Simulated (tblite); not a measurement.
# Geometry relaxation of C₅H₁₃AlF₃N (part 1 of 4)

- system: C₅H₁₃AlF₃N
- method: GFN2-xTB geometry optimisation, gas phase (tblite 0.8.0)

It belongs to a series of runs on one base structure; here: H on Al replaced by CH2CF3.

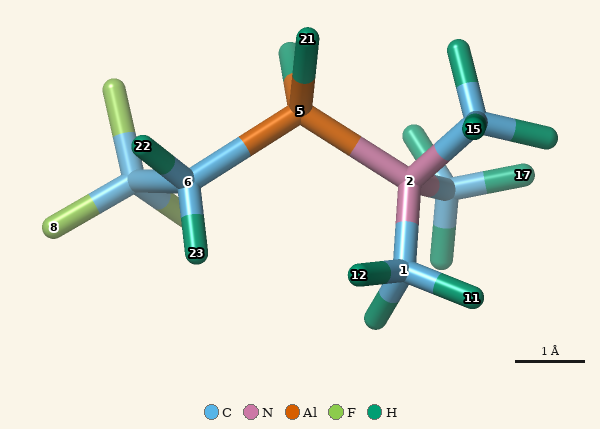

*The structure as given in the input (stick view, seen on its broad side; atoms are numbered from 1 in the order of the input). Sticks mark near contacts.*

Bond lengths as drawn: Al–C 1.96 Å, Al–H 1.60 to 1.61 Å, Al–N 1.90 Å, C–C 1.54 Å, C–F 1.37 to 1.39 Å, C–H 1.08 to 1.13 Å and C–N 1.41 to 1.47 Å.

## The input
```
{"job": {"kind": "relax", "xc": "GFN2-xTB", "basis": "xTB"}, "charge": 0, "multiplicity": 1}
C     -1.077600     1.021600    -1.098000
N     -1.099800     0.014500    -0.107300
C     -2.197500     0.137600     0.859400
C     -1.396500    -1.245300    -0.792700
Al     0.452100    -0.110300     0.987800
C      2.032400     0.820000     0.298700
C      3.044600    -0.260600    -0.110400
F      4.208400     0.263500    -0.596700
F      2.480800    -1.104400    -1.064500
F      3.357100    -1.002700     1.026200
H     -2.112800     1.333100    -1.427100
H     -0.589100     1.947300    -0.768800
H     -0.518500     0.680600    -1.990000
H     -3.133900    -0.251500     0.410800
H     -2.351800     1.177800     1.186700
H     -1.906200    -0.530600     1.712200
H     -2.498900    -1.452700    -0.674600
H     -1.212600    -1.194900    -1.856400
H     -0.822800    -2.023700    -0.250200
H      0.817300    -1.646500     1.265000
H      0.100900     0.554800     2.415000
H      2.537600     1.402100     1.128300
H      1.881900     1.497300    -0.543200
```

The first line tells a small driver script what to run in tblite; the rest is the geometry in Å.

Command:
```bash
OMP_NUM_THREADS=1 python <driver script> task.json out
```

## Log
```
step      E/eV     max force
  0    -966.73691    2.971
  1    -967.17005    1.975
  2    -967.39781    0.768
  3    -967.46761    0.610
  4    -967.55575    0.491
  5    -967.59546    0.398
  6    -967.63670    0.537
  7    -967.66693    0.397
  8    -967.68894    0.260
  9    -967.70271    0.283
 10    -967.71726    0.391
 11    -967.73513    0.380
 12    -967.75225    0.375
 13    -967.76425    0.232
 14    -967.77247    0.237
 15    -967.77945    0.229
 16    -967.78568    0.164
 17    -967.79113    0.144
 18    -967.79633    0.199
 19    -967.80288    0.266
 20    -967.81264    0.347
 21    -967.82623    0.395
 22    -967.84124    0.321
 23    -967.85473    0.243
 24    -967.86457    0.217
 25    -967.87232    0.281
 26    -967.88095    0.274
 27    -967.89112    0.253
 28    -967.90275    0.250
 29    -967.91347    0.256
 30    -967.92009    0.296
 31    -967.92787    0.285
 32    -967.93436    0.139
 33    -967.93881    0.113
 34    -967.94105    0.097
 35    -967.94352    0.097
 36    -967.94550    0.105
 37    -967.94744    0.099
 38    -967.94914    0.088
 39    -967.95069    0.080
 40    -967.95231    0.091
 41    -967.95437    0.120
 42    -967.95710    0.120
 43    -967.96054    0.129
 44    -967.96428    0.155
 45    -967.96772    0.136
 46    -967.97067    0.145
 47    -967.97333    0.121
 48    -967.97594    0.117
 49    -967.97874    0.118
 50    -967.98191    0.150
 51    -967.98550    0.166
 52    -967.98930    0.185
 53    -967.99341    0.127
 54    -967.99733    0.109
 55    -968.00028    0.141
 56    -968.00480    0.148
 57    -968.00855    0.138
 58    -968.01118    0.117
 59    -968.01278    0.104
 60    -968.01431    0.096
 61    -968.01654    0.086
 62    -968.01840    0.083
 63    -968.02015    0.099
 64    -968.02191    0.105
 65    -968.02428    0.116
 66    -968.02816    0.146
 67    -968.03337    0.162
 68    -968.03928    0.174
 69    -968.04504    0.180
 70    -968.05033    0.183
 71    -968.05421    0.282
 72    -968.06242    0.216
 73    -968.07255    0.219
 74    -968.09234    0.409
 75    -968.09761    0.152
 76    -968.10531    0.181
 77    -968.11179    0.378
 78    -968.11617    0.240
 79    -968.12151    0.163
 80    -968.12741    0.174
 81    -968.13121    0.129
 82    -968.13489    0.121
 83    -968.13826    0.158
 84    -968.13985    0.139
 85    -968.14257    0.119
 86    -968.14566    0.128
 87    -968.14952    0.154
 88    -968.15407    0.186
 89    -968.15876    0.158
 90    -968.16314    0.167
 91    -968.16731    0.133
 92    -968.17028    0.128
 93    -968.17304    0.151
 94    -968.17634    0.162
 95    -968.18031    0.115
 96    -968.18571    0.122
 97    -968.18876    0.114
 98    -968.19223    0.125
 99    -968.19453    0.078
100    -968.19637    0.086
101    -968.19758    0.060
102    -968.19856    0.091
103    -968.19951    0.066
104    -968.20074    0.073
105    -968.20176    0.079
106    -968.20286    0.062
107    -968.20355    0.050
108    -968.20421    0.059
109    -968.20504    0.072
110    -968.20594    0.072
111    -968.20673    0.062
112    -968.20739    0.057
113    -968.20808    0.046
114    -968.20893    0.049
115    -968.20974    0.052
116    -968.21034    0.045
117    -968.21081    0.047
118    -968.21129    0.051
119    -968.21174    0.050
120    -968.21210    0.038
121    -968.21238    0.043
122    -968.21267    0.043
123    -968.21303    0.047
124    -968.21343    0.041
125    -968.21383    0.040
126    -968.21425    0.051
127    -968.21469    0.055
128    -968.21514    0.047
129    -968.21553    0.041
130    -968.21586    0.034
131    -968.21618    0.047
132    -968.21653    0.056
133    -968.21693    0.053
134    -968.21734    0.058
135    -968.21772    0.050
136    -968.21812    0.048
137    -968.21857    0.042
138    -968.21905    0.050
139    -968.21949    0.050
140    -968.21992    0.034
141    -968.22020    0.030
142    -968.22039    0.032
143    -968.22056    0.026
144    -968.22074    0.029
145    -968.22093    0.028
146    -968.22108    0.023
147    -968.22120    0.026
148    -968.22131    0.021
149    -968.22144    0.023
150    -968.22155    0.018
151    -968.22161    0.014
152    -968.22166    0.014
153    -968.22173    0.018
154    -968.22184    0.024
155    -968.22198    0.021
156    -968.22213    0.024
157    -968.22227    0.024
158    -968.22240    0.023
159    -968.22253    0.024
160    -968.22265    0.020
161    -968.22273    0.021
162    -968.22280    0.020
163    -968.22288    0.023
164    -968.22298    0.024
165    -968.22308    0.021
166    -968.22317    0.023
167    -968.22328    0.030
168    -968.22337    0.025
169    -968.22345    0.016
170    -968.22352    0.014
171    -968.22357    0.016
172    -968.22361    0.013
173    -968.22364    0.011
174    -968.22366    0.012
175    -968.22369    0.013
176    -968.22371    0.015
177    -968.22374    0.011
178    -968.22376    0.010
179    -968.22377    0.009
```

## Trajectory as extended XYZ (Å, eV, eV/Å), 35 of the 180 frames kept, from step=0 to step=179
```
23
Properties=species:S:1:pos:R:3:forces:R:3 step=0 energy=-966.73691
C    -1.0776    1.0216   -1.0980   -0.7080   2.0260  -1.5580
N    -1.0998    0.0145   -0.1073   -1.6320  -1.0040  -0.4510
C    -2.1975    0.1376    0.8594    0.0580  -0.0010   0.5400
C    -1.3965   -1.2453   -0.7927   -0.7900  -0.9700   0.7030
Al    0.4521   -0.1103    0.9878    1.1770  -1.0440   2.5200
C     2.0324    0.8200    0.2987    1.3930   0.1750  -0.2110
C     3.0446   -0.2606   -0.1104   -1.0890   0.5090   1.0180
F     4.2084    0.2635   -0.5967   -0.7370  -0.9330   0.1460
F     2.4808   -1.1044   -1.0645    1.0910   0.7650   1.0900
F     3.3571   -1.0027    1.0262   -0.0340   0.5590  -1.8240
H    -2.1128    1.3331   -1.4271    0.7170  -0.4110   0.1450
H    -0.5891    1.9473   -0.7688    0.0050  -0.1100   0.3050
H    -0.5185    0.6806   -1.9900   -0.1840   0.2040   0.4160
H    -3.1339   -0.2515    0.4108    0.2250   0.5590   0.4460
H    -2.3518    1.1778    1.1867    0.2920  -0.4560   0.0940
H    -1.9062   -0.5306    1.7122   -0.3950   0.7360  -0.4430
H    -2.4989   -1.4527   -0.6746    1.0740  -0.3050  -0.4060
H    -1.2126   -1.1949   -1.8564    0.4720  -0.2910  -0.0310
H    -0.8228   -2.0237   -0.2502   -0.2240   0.0290  -0.6060
H     0.8173   -1.6465    1.2650   -0.5550   0.1480  -0.3990
H     0.1009    0.5548    2.4150   -0.1500   0.0850  -0.4760
H     2.5376    1.4021    1.1283   -0.4820  -0.4630  -0.8190
H     1.8819    1.4973   -0.5432    0.4740   0.1920  -0.1970
23
Properties=species:S:1:pos:R:3:forces:R:3 step=5 energy=-967.59546
C    -1.1090    1.0753   -1.1260   -0.1250  -0.0440  -0.0110
N    -1.1482   -0.0044   -0.1413    0.0160  -0.1660   0.1160
C    -2.1991    0.1516    0.8568   -0.0450   0.0280   0.1880
C    -1.4141   -1.2855   -0.7968   -0.0400  -0.1810  -0.0180
Al    0.5491   -0.1766    1.1624   -0.2140   0.0460  -0.3320
C     2.0337    0.8516    0.2807    0.3840  -0.0100  -0.0480
C     3.0090   -0.2116   -0.0843    0.0760  -0.2870   0.0050
F     4.1853    0.2071   -0.6040    0.1070   0.2410  -0.0270
F     2.5303   -1.0671   -1.0063   -0.2920  -0.0890  -0.2360
F     3.3591   -0.9987    0.9540   -0.1370   0.1700   0.1930
H    -2.1222    1.3402   -1.4598    0.1880   0.0390   0.0220
H    -0.5954    1.9527   -0.7216   -0.2310  -0.1020   0.1240
H    -0.5279    0.7179   -1.9782   -0.0230   0.2030   0.0200
H    -3.1623   -0.1886    0.4656   -0.0990   0.2190   0.0420
H    -2.3062    1.1707    1.2119    0.2330   0.1540  -0.0180
H    -1.9379   -0.4795    1.7111   -0.0390   0.0250   0.0050
H    -2.4785   -1.5376   -0.7211    0.1830  -0.1350  -0.1760
H    -1.1511   -1.2496   -1.8471    0.1920  -0.1120  -0.0890
H    -0.8295   -2.0619   -0.2994   -0.0110  -0.0650  -0.0340
H     0.7546   -1.6881    1.2340   -0.1440  -0.3560   0.0560
H     0.0787    0.5822    2.4062   -0.0300   0.1430   0.2950
H     2.5283    1.4050    1.0891   -0.0160   0.2080  -0.0260
H     1.9485    1.5218   -0.5758    0.0700   0.0730  -0.0500
23
Properties=species:S:1:pos:R:3:forces:R:3 step=11 energy=-967.73513
C    -1.1304    1.0589   -1.1067   -0.0320   0.0070   0.0510
N    -1.1771   -0.0489   -0.1504    0.3350   0.0370   0.0890
C    -2.1988    0.1673    0.8727    0.0710  -0.0250  -0.1030
C    -1.3975   -1.3351   -0.8180   -0.0160   0.0330   0.0020
Al    0.5243   -0.1846    1.1367    0.1010   0.0280   0.0670
C     2.0654    0.8698    0.2641   -0.3590   0.1160   0.0450
C     3.0105   -0.2108   -0.0928   -0.0190   0.0000   0.0710
F     4.1900    0.2026   -0.6114    0.1120  -0.0300  -0.0500
F     2.4988   -1.0577   -1.0136   -0.0420  -0.0330  -0.0200
F     3.3262   -0.9699    0.9694    0.0280  -0.1350   0.0960
H    -2.1202    1.3451   -1.4616   -0.2030  -0.0730  -0.0260
H    -0.6712    1.9298   -0.6379    0.0040  -0.0140   0.1380
H    -0.5223    0.7845   -1.9674    0.0650  -0.0230   0.0770
H    -3.1955   -0.0801    0.5003   -0.0760   0.0430  -0.0270
H    -2.1964    1.2047    1.2070    0.1390  -0.0690  -0.0050
H    -1.9670   -0.4672    1.7325   -0.0410   0.0020  -0.0620
H    -2.4503   -1.6116   -0.8027   -0.1260  -0.0380  -0.0700
H    -1.0662   -1.2967   -1.8526    0.0900   0.0010   0.0130
H    -0.8237   -2.1117   -0.3060   -0.0220   0.0220   0.0530
H     0.6673   -1.7557    1.2437   -0.0990   0.2420  -0.0100
H     0.0900    0.6009    2.4445    0.1110  -0.1270  -0.2150
H     2.5389    1.4598    1.0586    0.0500  -0.0250   0.0360
H     2.0006    1.5338   -0.5983   -0.0680   0.0590  -0.1480
23
Properties=species:S:1:pos:R:3:forces:R:3 step=16 energy=-967.78568
C    -1.1452    1.0517   -1.0856    0.0420  -0.0130   0.0200
N    -1.1581   -0.0717   -0.1501   -0.1530  -0.0010  -0.0590
C    -2.1802    0.1672    0.8633    0.0130   0.0050   0.0430
C    -1.3880   -1.3524   -0.8264    0.0340   0.0210  -0.0140
Al    0.5288   -0.1736    1.1168    0.0790   0.0280  -0.0340
C     2.0501    0.8928    0.2507    0.0830  -0.0320  -0.0610
C     2.9960   -0.2080   -0.0839   -0.0330   0.0530  -0.0540
F     4.1872    0.1851   -0.6063   -0.0780  -0.0560   0.0630
F     2.4758   -1.0523   -1.0068    0.0000  -0.0150   0.0830
F     3.3039   -0.9699    0.9840   -0.0980   0.0470  -0.0660
H    -2.1479    1.3082   -1.4487    0.0660  -0.0990   0.0300
H    -0.7187    1.9122   -0.5658   -0.0490   0.0530  -0.0300
H    -0.5041    0.8142   -1.9334    0.0110   0.0310   0.0110
H    -3.1986   -0.0099    0.4985    0.1170   0.0100  -0.0920
H    -2.1015    1.1991    1.1997    0.0110  -0.0040   0.0910
H    -1.9915   -0.4735    1.7238    0.0070  -0.1180  -0.0020
H    -2.4455   -1.6304   -0.8606    0.0440   0.1230  -0.0070
H    -1.0044   -1.3130   -1.8439    0.0440  -0.0190   0.0220
H    -0.8345   -2.1257   -0.2884   -0.0760  -0.0360   0.0210
H     0.6007   -1.7178    1.2500    0.0330  -0.0730  -0.0380
H     0.1322    0.5756    2.4115   -0.0100   0.1160   0.0940
H     2.5429    1.4770    1.0424   -0.0710   0.0140  -0.0540
H     1.9958    1.5422   -0.6308   -0.0110  -0.0360   0.0330
23
Properties=species:S:1:pos:R:3:forces:R:3 step=21 energy=-967.82623
C    -1.1433    1.0454   -1.0595   -0.0430   0.0170  -0.0660
N    -1.1390   -0.0846   -0.1449    0.3700   0.0090   0.1380
C    -2.1489    0.1589    0.8738    0.0610  -0.1120  -0.0480
C    -1.3706   -1.3533   -0.8348   -0.0270  -0.0050   0.0870
Al    0.5639   -0.1552    1.1071   -0.3160  -0.1150   0.1830
C     2.0406    0.9138    0.2115   -0.1160   0.0310   0.0280
C     2.9648   -0.2024   -0.0908   -0.0150  -0.1180   0.0880
F     4.1728    0.1473   -0.5843    0.0550  -0.0410  -0.1050
F     2.4365   -1.0705   -0.9811   -0.0100   0.0330  -0.1900
F     3.2261   -0.9565    0.9946   -0.0170   0.0350   0.2110
H    -2.1547    1.2214   -1.4361   -0.0070   0.1170  -0.1110
H    -0.7898    1.9272   -0.5189   -0.0450  -0.0020  -0.0690
H    -0.4721    0.8560   -1.8933    0.0490   0.0070  -0.0330
H    -3.1505    0.0584    0.4449   -0.0720   0.0280   0.1370
H    -2.0097    1.1713    1.2580   -0.0650  -0.1730   0.0840
H    -2.0134   -0.5468    1.6961   -0.0410   0.0200  -0.0750
H    -2.4362   -1.5748   -0.9270   -0.0290   0.0660  -0.1060
H    -0.9139   -1.3385   -1.8233    0.0070   0.0220   0.0730
H    -0.8989   -2.1525   -0.2577   -0.0480   0.0210   0.0020
H     0.5668   -1.7087    1.2269    0.1150   0.0070   0.0080
H     0.1758    0.6172    2.4145    0.0750  -0.0040  -0.0740
H     2.5114    1.5062    1.0054    0.0760   0.0750  -0.0240
H     1.9776    1.5477   -0.6711    0.0430   0.0820  -0.1400
23
Properties=species:S:1:pos:R:3:forces:R:3 step=26 energy=-967.88095
C    -1.1366    1.0408   -1.0487    0.0130   0.0510  -0.0430
N    -1.0805   -0.0873   -0.1281   -0.2180   0.0560  -0.0640
C    -2.1053    0.1271    0.8788   -0.1310   0.0230   0.0950
C    -1.3519   -1.3414   -0.8266    0.0150  -0.0170  -0.0820
Al    0.5550   -0.1537    1.1348    0.2230   0.0490  -0.1510
C     2.0096    0.9355    0.1696   -0.0510   0.0120  -0.0020
C     2.9196   -0.2099   -0.0861   -0.0270   0.1010  -0.0380
F     4.1499    0.0863   -0.5718   -0.0190  -0.0140   0.0860
F     2.4004   -1.0786   -0.9851   -0.0300  -0.0060   0.1120
F     3.1317   -0.9247    1.0431   -0.0450   0.0280  -0.0910
H    -2.1480    1.1535   -1.4543    0.0480   0.0300  -0.0840
H    -0.8703    1.9510   -0.5074    0.0350  -0.0280  -0.0250
H    -0.4281    0.8985   -1.8624    0.0020  -0.0100   0.0030
H    -3.1013    0.1190    0.4220   -0.0260  -0.0410   0.1150
H    -1.9453    1.0916    1.3573    0.0260  -0.0140   0.0470
H    -2.0407   -0.6403    1.6481    0.0260  -0.0840  -0.0160
H    -2.4227   -1.4715   -1.0142    0.0540   0.0380  -0.0440
H    -0.8206   -1.3586   -1.7758    0.0710  -0.0140   0.0180
H    -0.9904   -2.1749   -0.2218   -0.0490   0.0470   0.0270
H     0.5804   -1.7104    1.2083    0.0360   0.0130   0.1230
H     0.2326    0.6707    2.4156   -0.0070  -0.0720   0.0580
H     2.4892    1.5484    0.9475    0.0400  -0.0260  -0.0700
H     1.9685    1.5558   -0.7325    0.0140  -0.1190   0.0280
```

The GFN2-xTB geometry optimisation behind this (23 atoms in its input) took 1.8 s of wall time on one thread of Arm Neoverse V1, with a peak memory of 0.18 GiB. The host was shared with other jobs.
